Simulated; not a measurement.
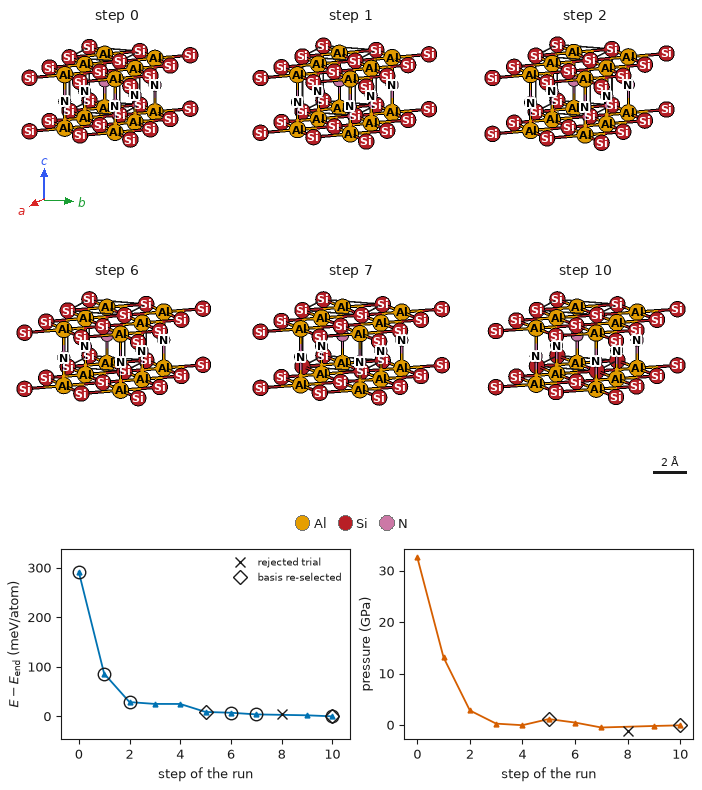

Frames of a relaxation of solid AlSiN (a generated structure, set up in Pmmm) (coarse preliminary run), marked on the history of the run. A ball-and-stick model of the cell of the calculation, repeated 3 × 2 × 1 with one cell outlined, seen slightly off an axis.

Level of theory: DFT PBE, scalar-relativistic, plane waves, PAW. Settings: plane-wave cutoff 420 eV; k-point mesh 6 × 6 × 6; occupations gaussian; smearing width 0.1 eV; no spin polarisation; cell and atoms relaxed; force threshold 0.04 eV/Å; at most 70 steps.

Describe the path.

The atoms keep their places relative to the cell (all moves are under 0.005 Å). The drawn cell changes as follows: a 3.342 → 3.433 Å (+2.7 %), b 3.365 → 4.007 Å (+19.1 %), c 3.391 → 3.556 Å (+4.9 %); the volume changes by +28.2 %. Among the contacts that change: Al–Si 2.372 → 2.638 Å, Al–N 1.696 → 1.778 Å. Among the angles between lasting bonds that change: Si–Al–Si 90.4° → 98.8°, Si–Al–Si 89.6° → 81.2°, Al–Si–Al 89.6° → 81.2°. The space group stays Pmmm (No. 47). After 7 accepted moves (10 points after the start) the energy has fallen by 292 meV per atom. All forces vanish by symmetry, so only the cell relaxes. Pressure: 32.57 GPa at the start and −0.08 GPa at the end. The line search rejected the trial step at point 8 of the run, counted from 0. At 2 points the geometry stayed and the basis and grid were re-selected for the new cell (energy shift of 16.1 meV per atom at most each time). Energy changes below include the shifts from bases selected anew. From step 0 to 1: volume +12.5 %, energy −206 meV per atom. From step 1 to 2: volume +8.9 %, energy −57.4 meV per atom. From step 2 to 6: volume +4.4 %, energy −21.5 meV per atom. From step 6 to 7: volume +1.1 %, energy −3.3 meV per atom. From step 7 to 10: volume −1.0 %, energy −4.0 meV per atom.

The PBE cell relaxation behind this (3 atoms in its input) needed 51 s (wall time) on one thread of Intel Xeon at 2.5 GHz (Skylake/Cascade Lake), with a peak memory of 0.36 GiB. Command: `dft run input.yaml --threads 1 --pin off --max-ram 2560MiB --backend cpu --events-out ev --progress --plain --runs-dir out`. The host was shared with other jobs. The program was a development build.
